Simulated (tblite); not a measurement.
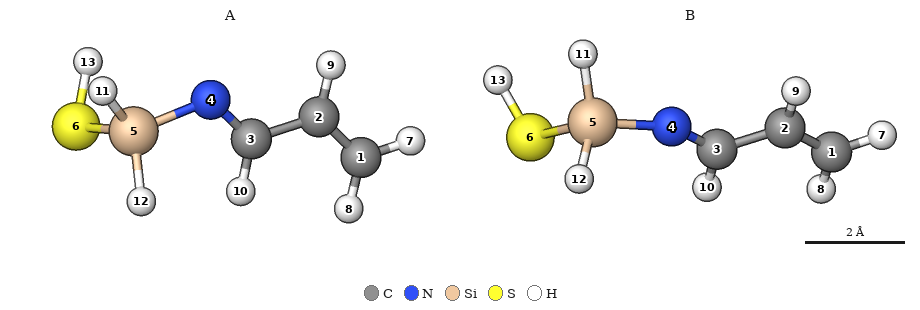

Two geometries of C3H7NSSi (charge +1, multiplicity 2), drawn at one scale. One is the start of a relaxation, the other its converged end. Style: ball-and-stick. Shown at a tilt.

Computed with tblite 0.8.0, GFN2-xTB geometry optimisation, gas phase. 

Q: Which of the two is the end point?

A: Structure B is the relaxed one. H13 moves most after the best rigid fit: 1.12 Å. Largest moves by element: H 1.12 Å, N 0.55 Å, C 0.35 Å, S 0.26 Å, Si 0.21 Å. Among the contacts that change: C3–Si5 2.571 → 2.892 Å, Si5–S6 2.136 → 2.215 Å, C2–C3 1.484 → 1.443 Å, Si5–H12 1.484 → 1.448 Å. Among the angles between lasting bonds that change: C3–N4–Si5 117.1° → 154.8°, H11–Si5–H12 112.1° → 124.2°, Si5–S6–H13 94.6° → 99.5°. Among other motions, groups turn about Si5–S6 by about 70°, N4–Si5 by about 40°. Over 123 geometry steps the energy falls by 0.556 eV. Cost: 0.6 s on 1 thread of AMD EPYC 9R45 96-Core Processor, on a shared host.
